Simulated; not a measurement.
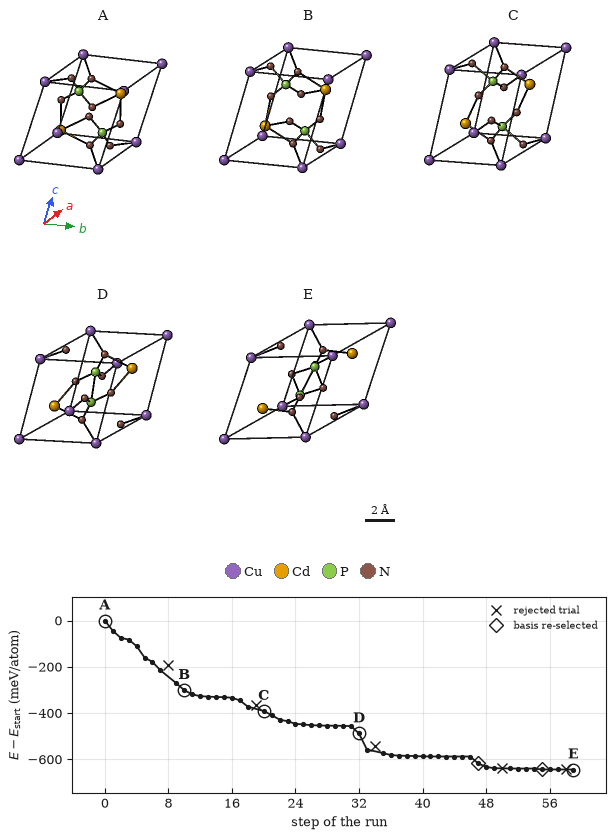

Frames of a relaxation of solid Cd2CuP2N8 (a generated structure, set up in P-1), marked on the history of the run. Style: ball-and-stick. Shown: the cell of the calculation, from a free direction.

The start is a swapped structure.

Method: DFT, PAW plane waves, PBE.

The input:
```yaml
crystal:
  lattice:
    - [4.893445, 0.0, 0.0]
    - [1.953482, 5.345076, 0.0]
    - [0.438791, 1.818811, 6.594862]
  atoms:
    - { symbol: Cu, position: [0.0, 0.0, 0.0] }
    - { symbol: Cd, position: [0.2932, 0.28014, 0.31066] }
    - { symbol: Cd, position: [0.7068, 0.71986, 0.68934] }
    - { symbol: P, position: [0.37203, 0.3199, 0.78682] }
    - { symbol: P, position: [0.62797, 0.6801, 0.21318] }
    - { symbol: "N", position: [0.798, 0.3928, 0.3243] }
    - { symbol: "N", position: [0.202, 0.6072, 0.6757] }
    - { symbol: "N", position: [0.311, 0.6921, 0.1636] }
    - { symbol: "N", position: [0.689, 0.3079, 0.8364] }
    - { symbol: "N", position: [0.2297, 0.2256, 0.9932] }
    - { symbol: "N", position: [0.7703, 0.7744, 0.0068] }
    - { symbol: "N", position: [0.3801, 0.1346, 0.6523] }
    - { symbol: "N", position: [0.6199, 0.8654, 0.3477] }
kpoints:
  mp_grid: { grid: [4, 4, 3], shift: [0.5, 0.5, 0.0] }
magnetization:
  spin_polarized: false
scf:
  occupations: { method: gaussian, width: 0.2231 }
  lower_state_search: "off"
hamiltonian:
  pseudopotentials: { kind: paw }
  xc: pbe
basis:
  ecutwfc: 420
  fft_grid_basis: typed
relax:
  max_steps: 60
  cell: { p_target: 0.0 }
output:
  forces: true
  stress: true
  eigenvalues: true
  populations: true
  elf: true
  write_potential: true
  volumetric_format: npy
  dos:
    e_range: [-12, 8]
    de: 0.05
    projected: { site_lists: { Cd: [Cd], Cu: [Cu], "N": ["N"], P: [P] } }
  bader: false
checkpoint:
  read: saved_state
```

Command:
```bash
dft run input.yaml --threads 2 --pin off --max-ram 2560MiB --backend cpu --events-out ev --progress --plain --runs-dir out
```

Describe the path.

The relaxation stopped without meeting its thresholds, so the last structure isn't shown to be converged. After 52 accepted moves (59 points after the start) the energy has fallen by 644 meV per atom. Largest force component: 2.3 eV/Å at the start, 0.014 eV/Å at the end. Pressure: 7.02 GPa at the start and 0.03 GPa at the end. The line search rejected the trial steps at points 8, 19, 34, 50, 58 of the run. At 2 points the geometry stayed and the basis and grid were re-selected for the new cell (energy shift of 29.7 meV per atom at most each time). The largest moves relative to the cell, 1.83 Å, are those of P4 and P5. P5 goes along [−1 −2 1]. By element the largest moves are P 1.83 Å, N 1.51 Å, Cd 1.22 Å. Cu stays in place. Cell: a 4.893 → 6.210 Å (+26.9 %), b 5.691 → 5.722 Å (+0.6 %), c 6.855 → 6.729 Å (−1.8 %), α 74.3° → 73.7°, β 86.3° → 78.0°, γ 69.9° → 45.9°. Volume −4.5 %. Near-neighbour distances that change, for instance: P4–N13 4.150 → 1.698 Å, N10–N11 2.973 → 1.107 Å, P4–P5 4.242 → 2.438 Å, P4–N10 1.579 → 3.231 Å. New bonds form: Cu1–N6 (3.44 → 1.91 Å), Cu1–N7 (3.44 → 1.91 Å), N10–N11 (2.97 → 1.11 Å), P4–N13 (4.15 → 1.70 Å). Bonds break: Cd2–N12 (2.28 → 3.38 Å), Cd3–N13 (2.28 → 3.38 Å), P4–N10 (1.58 → 3.23 Å), P5–N11 (1.58 → 3.23 Å). Bond angles that change, for instance: N7–Cd3–N9 97.5° → 130.7°, N7–Cd3–N12 125.9° → 97.1°, N7–P4–N9 106.5° → 121.6°. The space group stays P-1 (No. 2). From step 0 to 10: N atoms move most (0.85 Å), volume +4.2 %, energy −301 meV per atom. From step 10 to 20: N atoms move most (0.62 Å), volume −5.5 %, energy −90.2 meV per atom. From step 20 to 32: P atoms move most (0.79 Å), volume −4.4 %, energy −97.1 meV per atom. From step 32 to 59: Cd atoms move most (0.46 Å), volume +1.5 %, energy −156 meV per atom.

```
step  E − E(0), meV/atom  largest force component, eV/Å  pressure, GPa  volume, Å³/atom      note
   0                0.00                         2.3092           7.02           13.269          
   1              -43.75                         1.4544           2.73           13.575          
   2              -74.72                         0.8127          -1.85           13.771          
   3              -82.13                         0.4229          -1.36           13.704          
   4             -110.41                         1.3070          -0.98           13.606          
   5             -159.65                         2.1264          -0.89           13.534          
   6             -178.69                         3.1039           1.80           13.427          
   7             -215.00                         3.0313           4.69           13.260          
   8             -190.94                         1.9209           3.46           13.647  rejected
   9             -270.72                         1.2512           1.75           13.558          
  10             -300.70                         0.8994          -0.05           13.827          
  13             -328.87                         0.1583           0.03           13.972          
  15             -331.36                         0.2783           0.68           13.830          
  18             -371.84                         0.9571           0.92           12.943          
  20             -390.88                         0.8646          -0.19           13.061          
  23             -435.02                         1.8716          -0.49           13.342          
  25             -449.02                         0.7516           0.74           13.102          
  28             -454.10                         0.0771          -0.04           13.145          
  31             -456.41                         0.2378          -0.04           12.899          
  33             -557.40                         2.0764           2.92           12.206          
  36             -581.30                         0.5275          -0.97           12.394          
  38             -584.78                         0.1497          -0.38           12.345          
  41             -587.39                         0.0331           0.01           12.238          
  44             -587.55                         0.0174           0.00           12.218          
  46             -587.55                         0.0025           0.00           12.223          
  49             -638.03                         0.2854          -0.19           12.683          
  51             -639.32                         0.0279          -0.01           12.642          
  54             -639.53                         0.0059           0.01           12.623          
  56             -643.57                         0.0649           0.15           12.670          
  59             -643.70                         0.0142           0.03           12.675
```

Timing: the run behind this (13 atoms in its input) lasted 13 min of wall time on 2 threads of Arm Neoverse V2, with a peak memory of 0.64 GiB. The host was shared with other jobs. The program was a development build.
